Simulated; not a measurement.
# Run report: GeH3O2, geometry relaxation

- system: GeH3O2, multiplicity 2
- method: B3LYP/def2-SVP, UKS

Figures and captions count atoms from 1; the log counts them from 0 in places.

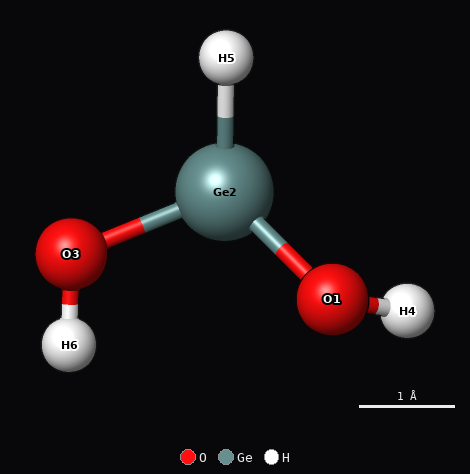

Figure 1. The structure as given in the input (ball-and-stick view, seen on its broad side; atoms are numbered from 1 in the order of the input). Sticks mark near contacts. Bond lengths as drawn: Ge–H 1.52 Å, Ge–O 1.75 to 1.76 Å and H–O 0.96 Å.

### Key numbers

- outcome: converged
- total energy: −2228.918304 hartree
- basis functions: 75
- largest force: 0.010 eV/Å
- ⟨S²⟩: 0.753
- SCF solution under orbital rotations: stable
- dipole moment: 2.09 D
- hardware: 1 thread of Arm Neoverse V2, 24 GiB of memory available, shared host
- wall time: 29 s
- peak memory: 0.19 GiB

### Input file
```yaml
crystal:
  periodic: [false, false, false]
  atoms:
    - {symbol: O, position_ang: [-0.352900, 1.140300, -0.859300]}
    - {symbol: Ge, position_ang: [-0.107500, -0.026800, 0.432400]}
    - {symbol: O, position_ang: [1.518200, -0.656000, 0.307600]}
    - {symbol: H, position_ang: [-1.209200, 1.041800, -1.283900]}
    - {symbol: H, position_ang: [-0.331400, 0.485800, 1.847500]}
    - {symbol: H, position_ang: [1.804400, -0.768700, -0.603100]}
basis:
  gaussian: {orbitals: def2-SVP}
magnetization: {spin_polarized: true, initial_magnetization: 1}
hamiltonian: {xc: {name: B3LYP}}
relax: {}
```

Command:
```bash
dft run in.yaml --threads 1 --pin off --max-ram 3480MiB --events-out events.jsonl --progress --plain --runs-dir runs
```

### What the program printed
```
The last accepted step is kept in runs//last_step.txt (removed where the run ends without a failure and the disk answers)
Functional definition: B3LYP
  name "B3LYP"
  parameter a0 = 0.2
  parameter ax = 0.72
  parameter ac = 0.81
  exchange = (1 - a0 - ax)*slater_x + ax*b88_x + a0*exact_x
  correlation = (1 - ac)*vwn_rpa_c + ac*lyp_c
782 factors; integrals over basis functions are off by at most 3.0e-4 eV
mean field evaluation 1: about -60642.9629 eV, gradient 5.1e1 eV
mean field evaluation 2: about -60614.8641 eV, gradient 9.7e1 eV
mean field evaluation 4: about -60651.7174 eV, gradient 4.3e0 eV
mean field evaluation 8: about -60651.7981 eV, gradient 1.6e-1 eV
mean field evaluation 16: about -60651.7983 eV, gradient 7.5e-5 eV
mean field -60651.79828303 eV, -2228.9124756361 hartree, gradient 7.5e-5 eV, S^2 0.751911; 0 other end points of the search recorded, 0 dependent functions left out
the calculation of the forces begins
reference -60651.79848043 eV, -2228.9124828903 hartree; 26, 25 occupied and 49, 50 virtual orbitals, 782 factors
relax step   1: F+E_penalty+E_count = -60651.79828303 eV  Δ(F+E_penalty+E_count) = +0.000e0 eV  max|allowed force component| = 1.408e0 eV/Å  Δτ_max = 0.0000 Å  (27 SCF iters, accepted)
these checks for a lower state are left out or cut short: starts, cluster_reference, orbital_swaps, neighbouring_geometries, increment
782 factors; integrals over basis functions are off by at most 3.2e-4 eV
mean field -60651.91135809 eV, -2228.9166310678 hartree, gradient 2.3e-5 eV, S^2 0.753088; 0 other end points of the search recorded, 0 dependent functions left out
the calculation of the forces begins
reference -60651.91155625 eV, -2228.9166383498 hartree; 26, 25 occupied and 49, 50 virtual orbitals, 782 factors
relax step   2: F+E_penalty+E_count = -60651.91135809 eV  Δ(F+E_penalty+E_count) = -1.131e-1 eV  max|allowed force component| = 6.217e-1 eV/Å  Δτ_max = 0.1877 Å  (32 SCF iters, accepted)
these checks for a lower state are left out or cut short: starts, cluster_reference, orbital_swaps, neighbouring_geometries, increment
782 factors; integrals over basis functions are off by at most 3.2e-4 eV
mean field -60651.94875673 eV, -2228.9180054425 hartree, gradient 1.2e-5 eV, S^2 0.752856; 0 other end points of the search recorded, 0 dependent functions left out
the calculation of the forces begins
reference -60651.94895490 eV, -2228.9180127251 hartree; 26, 25 occupied and 49, 50 virtual orbitals, 782 factors
relax step   3: F+E_penalty+E_count = -60651.94875673 eV  Δ(F+E_penalty+E_count) = -3.740e-2 eV  max|allowed force component| = 7.612e-2 eV/Å  Δτ_max = 0.0650 Å  (31 SCF iters, accepted)
these checks for a lower state are left out or cut short: starts, cluster_reference, orbital_swaps, neighbouring_geometries, increment
782 factors; integrals over basis functions are off by at most 3.2e-4 eV
mean field evaluation 32: about -60651.9350 eV, gradient 9.6e-1 eV
mean field -60651.95059437 eV, -2228.9180729743 hartree, gradient 3.5e-5 eV, S^2 0.752894; 0 other end points of the search recorded, 0 dependent functions left out
the calculation of the forces begins
reference -60651.95079267 eV, -2228.9180802616 hartree; 26, 25 occupied and 49, 50 virtual orbitals, 782 factors
relax step   4: F+E_penalty+E_count = -60651.95059437 eV  Δ(F+E_penalty+E_count) = -1.838e-3 eV  max|allowed force component| = 5.366e-2 eV/Å  Δτ_max = 0.0187 Å  (28 SCF iters, accepted)
these checks for a lower state are left out or cut short: starts, cluster_reference, orbital_swaps, neighbouring_geometries, increment
782 factors; integrals over basis functions are off by at most 3.2e-4 eV
mean field -60651.95207957 eV, -2228.9181275547 hartree, gradient 2.2e-5 eV, S^2 0.752995; 0 other end points of the search recorded, 0 dependent functions left out
the calculation of the forces begins
reference -60651.95227831 eV, -2228.9181348582 hartree; 26, 25 occupied and 49, 50 virtual orbitals, 782 factors
relax step   5: F+E_penalty+E_count = -60651.95207957 eV  Δ(F+E_penalty+E_count) = -1.485e-3 eV  max|allowed force component| = 4.007e-1 eV/Å  Δτ_max = 0.0602 Å  (31 SCF iters, accepted)
these checks for a lower state are left out or cut short: starts, cluster_reference, orbital_swaps, neighbouring_geometries, increment
782 factors; integrals over basis functions are off by at most 3.2e-4 eV
mean field -60651.95434329 eV, -2228.9182107447 hartree, gradient 3.5e-5 eV, S^2 0.752996; 0 other end points of the search recorded, 0 dependent functions left out
the calculation of the forces begins
reference -60651.95454172 eV, -2228.9182180370 hartree; 26, 25 occupied and 49, 50 virtual orbitals, 782 factors
relax step   6: F+E_penalty+E_count = -60651.95434329 eV  Δ(F+E_penalty+E_count) = -2.264e-3 eV  max|allowed force component| = 1.726e-1 eV/Å  Δτ_max = 0.0104 Å  (28 SCF iters, accepted)
these checks for a lower state are left out or cut short: starts, cluster_reference, orbital_swaps, neighbouring_geometries, increment
782 factors; integrals over basis functions are off by at most 3.1e-4 eV
mean field -60651.95585141 eV, -2228.9182661671 hartree, gradient 3.3e-5 eV, S^2 0.753027; 0 other end points of the search recorded, 0 dependent functions left out
the calculation of the forces begins
reference -60651.95604962 eV, -2228.9182734511 hartree; 26, 25 occupied and 49, 50 virtual orbitals, 782 factors
relax step   7: F+E_penalty+E_count = -60651.95585141 eV  Δ(F+E_penalty+E_count) = -1.508e-3 eV  max|allowed force component| = 6.397e-2 eV/Å  Δτ_max = 0.0280 Å  (28 SCF iters, accepted)
these checks for a lower state are left out or cut short: starts, cluster_reference, orbital_swaps, neighbouring_geometries, increment
782 factors; integrals over basis functions are off by at most 3.1e-4 eV
mean field -60651.95650563 eV, -2228.9182902091 hartree, gradient 3.5e-5 eV, S^2 0.753062; 0 other end points of the search recorded, 0 dependent functions left out
the calculation of the forces begins
reference -60651.95670382 eV, -2228.9182974926 hartree; 26, 25 occupied and 49, 50 virtual orbitals, 782 factors
relax step   8: F+E_penalty+E_count = -60651.95650563 eV  Δ(F+E_penalty+E_count) = -6.542e-4 eV  max|allowed force component| = 1.003e-1 eV/Å  Δτ_max = 0.0349 Å  (28 SCF iters, accepted)
these checks for a lower state are left out or cut short: starts, cluster_reference, orbital_swaps, neighbouring_geometries, increment
782 factors; integrals over basis functions are off by at most 3.1e-4 eV
mean field -60651.95669125 eV, -2228.9182970308 hartree, gradient 3.6e-5 eV, S^2 0.753056; 0 other end points of the search recorded, 0 dependent functions left out
the calculation of the forces begins
reference -60651.95688935 eV, -2228.9183043107 hartree; 26, 25 occupied and 49, 50 virtual orbitals, 782 factors
relax step   9: F+E_penalty+E_count = -60651.95669125 eV  Δ(F+E_penalty+E_count) = -1.856e-4 eV  max|allowed force component| = 8.133e-3 eV/Å  Δτ_max = 0.0082 Å  (29 SCF iters, accepted)
782 factors; integrals over basis functions are off by at most 3.1e-4 eV
mean field evaluation 64: about -60651.9465 eV, gradient 5.0e-2 eV
```

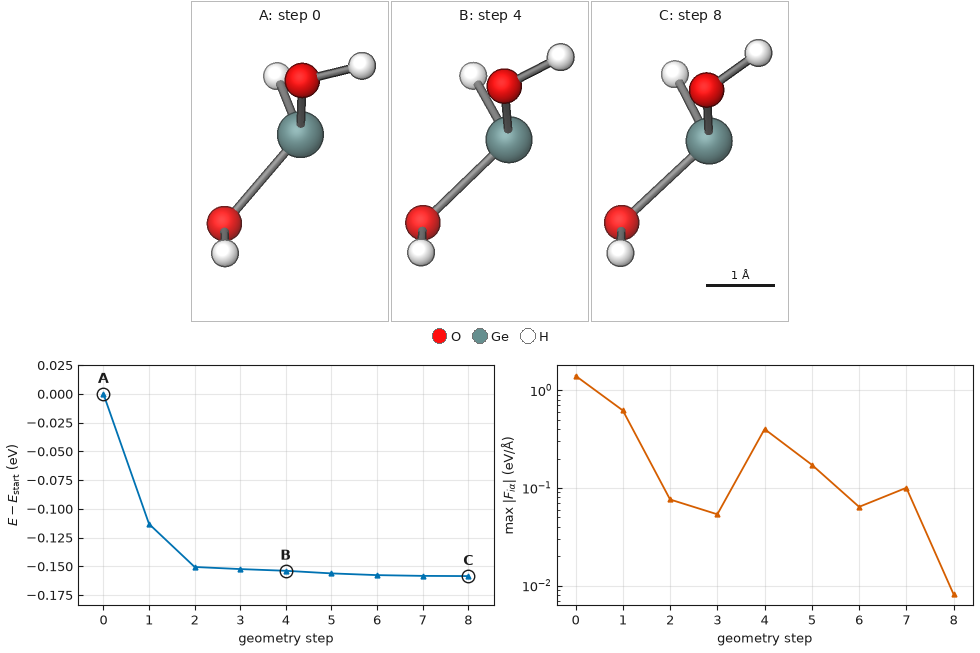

Figure 2. Frames of the relaxation (ball-and-stick view, seen at an oblique angle) above the curves, on which the letters mark them (the first geometry is step 0 here and step 1 in the log).

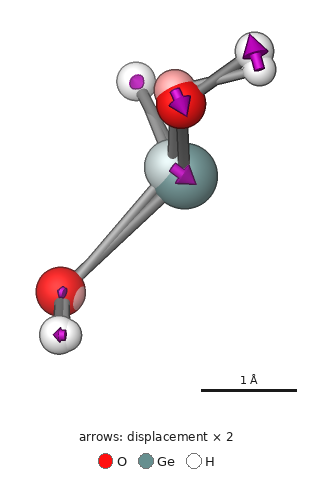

Figure 3. Start (faint) and end (solid) with the displacements as pink arrows, magnified 2 times (ball-and-stick view, seen at an oblique angle). The two geometries are laid on each other by the best rigid fit. The atom that moves furthest after the best rigid fit is H4 (0.21 Å). By element the largest moves are H 0.21 Å, O 0.16 Å, Ge 0.16 Å. Among the contacts that change: Ge2–H5 1.522 → 1.575 Å, O1–Ge2 1.758 → 1.804 Å, Ge2–O3 1.748 → 1.787 Å, O1–H4 0.961 → 0.967 Å. Among the angles that change: O3–Ge2–H5 108.9° → 103.2°, O1–Ge2–O3 108.4° → 103.1°, O1–Ge2–H5 116.0° → 111.4°. The energy falls by 0.158 eV in 8 geometry steps. Largest force component: 1.4 eV/Å at the start, 0.0081 eV/Å at the end. (Atoms are counted from 1 in the order of the input.)

```
mean field -60651.95669125 eV, -2228.9182970308 hartree, gradient 3.6e-5 eV, S^2 0.753056; 1 other end points of the search recorded, 0 dependent functions left out
the calculation of the forces begins
reference -60651.95688935 eV, -2228.9183043107 hartree; 26, 25 occupied and 49, 50 virtual orbitals, 782 factors
Total energy: -60651.95688935 eV, -2228.9183043107 hartree
Atom 0 at    -0.337416     1.007516    -0.954385 Å, force     0.004598     0.003651    -0.007744 eV/Å
Atom 1 at    -0.180051    -0.170122     0.402530 Å, force    -0.001096    -0.008133     0.003803 eV/Å
Atom 2 at     1.544837    -0.633846     0.339568 Å, force    -0.003684     0.002402    -0.004135 eV/Å
Atom 3 at    -1.255994     1.212232    -1.178066 Å, force    -0.000434    -0.000878     0.002256 eV/Å
Atom 4 at    -0.310826     0.544233     1.800512 Å, force    -0.001013     0.002617     0.005458 eV/Å
Atom 5 at     1.861050    -0.743614    -0.568959 Å, force     0.001629     0.000341     0.000362 eV/Å
Dipole moment:    -0.385098    -0.049729    -0.197275 e Å
```

### Trajectory as extended XYZ (Å, eV, eV/Å), 9 frames, from step=1 to step=9
```
6
Properties=species:S:1:pos:R:3:forces:R:3 step=1 energy=-60651.79828
O    -0.3529    1.1403   -0.8593    0.3288   0.9430  -0.5835
Ge   -0.1075   -0.0268    0.4324   -1.4079  -1.4009   0.0551
O     1.5182   -0.6560    0.3076    0.9664  -0.0154   0.3300
H    -1.2092    1.0418   -1.2839   -0.2482   0.0085  -0.1075
H    -0.3314    0.4858    1.8475    0.2438   0.5030   0.5987
H     1.8044   -0.7687   -0.6031    0.1172  -0.0382  -0.2928
6
Properties=species:S:1:pos:R:3:forces:R:3 step=2 energy=-60651.91136
O    -0.3637    1.1315   -0.8265   -0.2679   0.0661  -0.4574
Ge   -0.2103   -0.1765    0.3848    0.1851   0.2671   0.6217
O     1.5210   -0.6010    0.3372    0.1427  -0.2458  -0.1551
H    -1.2148    1.1049   -1.2882    0.0726   0.1076  -0.0112
H    -0.2405    0.5278    1.7984   -0.2113  -0.2067  -0.0027
H     1.8299   -0.7703   -0.5645    0.0789   0.0117   0.0047
6
Properties=species:S:1:pos:R:3:forces:R:3 step=3 energy=-60651.94876
O    -0.3545    1.1202   -0.8752   -0.0268  -0.0481  -0.0115
Ge   -0.1829   -0.1280    0.4183    0.0694  -0.0644  -0.0167
O     1.5313   -0.6455    0.3276   -0.0761   0.0453  -0.0386
H    -1.2286    1.1054   -1.2914    0.0461   0.0337   0.0372
H    -0.2796    0.5184    1.8482    0.0154   0.0133  -0.0266
H     1.8360   -0.7542   -0.5862   -0.0280   0.0202   0.0562
6
Properties=species:S:1:pos:R:3:forces:R:3 step=4 energy=-60651.95059
O    -0.3505    1.1081   -0.8835   -0.0444  -0.0430  -0.0339
Ge   -0.1851   -0.1359    0.4138    0.0475  -0.0258   0.0176
O     1.5297   -0.6440    0.3312   -0.0360   0.0202  -0.0368
H    -1.2344    1.1179   -1.2788    0.0537   0.0324   0.0349
H    -0.2768    0.5206    1.8393   -0.0107   0.0053  -0.0103
H     1.8386   -0.7504   -0.5808   -0.0101   0.0110   0.0285
6
Properties=species:S:1:pos:R:3:forces:R:3 step=5 energy=-60651.95208
O    -0.3361    1.0668   -0.9168   -0.4007   0.0030  -0.1480
Ge   -0.1867   -0.1524    0.4058   -0.0024   0.0186   0.0313
O     1.5290   -0.6435    0.3389    0.0368  -0.0143  -0.0186
H    -1.2531    1.1576   -1.2375    0.3949  -0.0099   0.1368
H    -0.2795    0.5275    1.8205   -0.0436   0.0089   0.0182
H     1.8480   -0.7396   -0.5697    0.0150  -0.0062  -0.0197
6
Properties=species:S:1:pos:R:3:forces:R:3 step=6 energy=-60651.95434
O    -0.3371    1.0599   -0.9232   -0.1726  -0.0144  -0.0535
Ge   -0.1852   -0.1521    0.4058    0.0180  -0.0056   0.0151
O     1.5321   -0.6427    0.3381    0.0050   0.0030  -0.0153
H    -1.2527    1.1636   -1.2290    0.1725   0.0073   0.0557
H    -0.2860    0.5294    1.8201   -0.0276   0.0119   0.0069
H     1.8505   -0.7417   -0.5707    0.0048  -0.0023  -0.0090
6
Properties=species:S:1:pos:R:3:forces:R:3 step=7 energy=-60651.95585
O    -0.3352    1.0396   -0.9371   -0.0640  -0.0154  -0.0062
Ge   -0.1832   -0.1579    0.4046    0.0275  -0.0105   0.0060
O     1.5373   -0.6382    0.3377   -0.0062   0.0034  -0.0032
H    -1.2543    1.1815   -1.2075    0.0571   0.0138   0.0105
H    -0.2977    0.5351    1.8143   -0.0115   0.0067  -0.0053
H     1.8547   -0.7437   -0.5709   -0.0030   0.0020  -0.0019
6
Properties=species:S:1:pos:R:3:forces:R:3 step=8 energy=-60651.95651
O    -0.3344    1.0143   -0.9531   -0.1003   0.0076  -0.0109
Ge   -0.1811   -0.1669    0.4024    0.0138  -0.0032   0.0044
O     1.5425   -0.6349    0.3387    0.0005  -0.0010   0.0044
H    -1.2568    1.2049   -1.1817    0.0905  -0.0053   0.0124
H    -0.3089    0.5425    1.8042   -0.0016   0.0004  -0.0085
H     1.8604   -0.7435   -0.5693   -0.0030   0.0017  -0.0018
6
Properties=species:S:1:pos:R:3:forces:R:3 step=9 energy=-60651.95669
O    -0.3374    1.0075   -0.9544    0.0046   0.0037  -0.0077
Ge   -0.1801   -0.1701    0.4025   -0.0011  -0.0081   0.0038
O     1.5448   -0.6338    0.3396   -0.0037   0.0024  -0.0041
H    -1.2560    1.2122   -1.1781   -0.0004  -0.0009   0.0023
H    -0.3108    0.5442    1.8005   -0.0010   0.0026   0.0055
H     1.8611   -0.7436   -0.5690    0.0016   0.0003   0.0004
```
